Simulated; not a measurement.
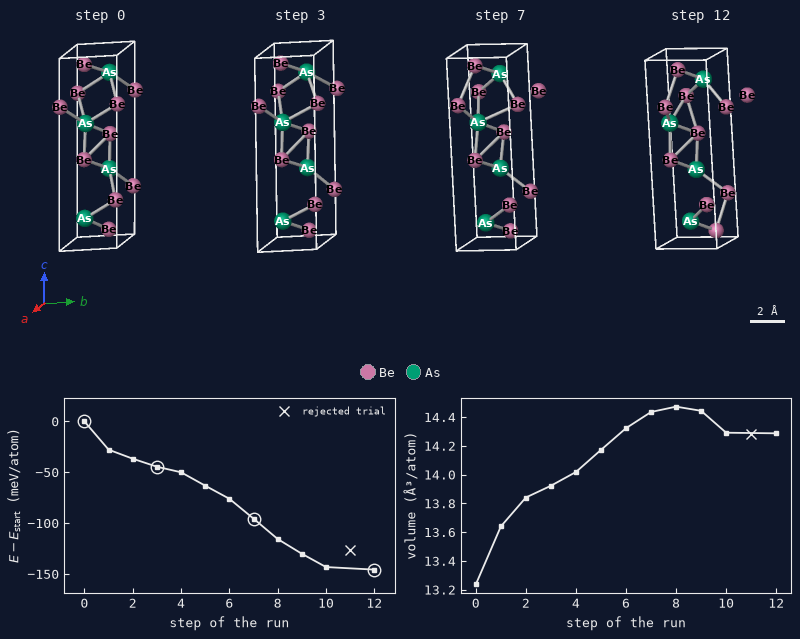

Frames of a relaxation of solid Be$_{3}$As$_{2}$ (a generated structure, set up in P1) (coarse preliminary run), marked on the history of the run. The picture is a ball-and-stick view of the cell of the calculation, seen slightly off an axis.

Computed with an electronic-structure code, DFT PBE, scalar-relativistic, plane waves, PAW. (plane-wave cutoff 420 eV; k-point mesh 6 × 6 × 2; occupations gaussian; smearing width 0.2 eV; no spin polarisation; cell and atoms relaxed; force threshold 0.025 eV/Å; at most 60 steps)

Question: Describe the path.

Answer: The run was cut off at its time limit before the relaxation converged, so the last structure is only a point on the way. The energy falls by 146 meV per atom in 11 accepted moves (12 points after the start). Largest force component: 1.1 eV/Å at the start, 0.033 eV/Å at the end. Pressure: 4.30 GPa at the start and 0.02 GPa at the end. The line search rejected the trial step at point 11 of the run. The largest moves relative to the cell, 1.05 Å, are those of Be atoms. Largest moves by element: Be 1.05 Å, As 0.78 Å. Cell: a 3.521 → 3.765 Å (+6.9 %), b 3.523 → 3.768 Å (+7.0 %), c 12.032 → 11.920 Å (−0.9 %), α 89.3° → 96.2°, β 90.1° → 83.9°, γ 117.5° → 121.7°. Volume +7.9 %. Some distances before and after: As–Be 2.520 → 3.899 Å, As–Be 2.549 → 3.873 Å, As–Be 2.496 → 3.801 Å, As–Be 2.566 → 3.825 Å. Bonds break: As–Be (2.50 → 3.80 Å), As–Be (2.52 → 3.90 Å), As–Be (2.55 → 3.87 Å), As–Be (2.57 → 3.82 Å). Bond angles that change, for instance: As–Be–As 177.2° → 117.3°, As–Be–As 175.0° → 116.1°, As–Be–As 92.3° → 148.0°. The space group stays P1 (No. 1). From step 0 to 3: a Be atom moves most (0.43 Å), volume +5.2 %, energy −44.5 meV per atom. From step 3 to 7: a Be atom moves most (0.65 Å), volume +3.7 %, energy −51.0 meV per atom. From step 7 to 12: a Be atom moves most (0.58 Å), volume −1.0 %, energy −50.1 meV per atom.

The PBE cell relaxation behind this (10 atoms in its input) was stopped at its time limit after 6.7 min of wall time on one thread of Arm Neoverse V1, with a peak memory of 0.44 GiB. Launch command: `dft run input.yaml --threads 1 --pin off --max-ram 2048MiB --backend cpu --events-out ev --progress --plain --runs-dir out`. The host was shared, and the program was a development build.
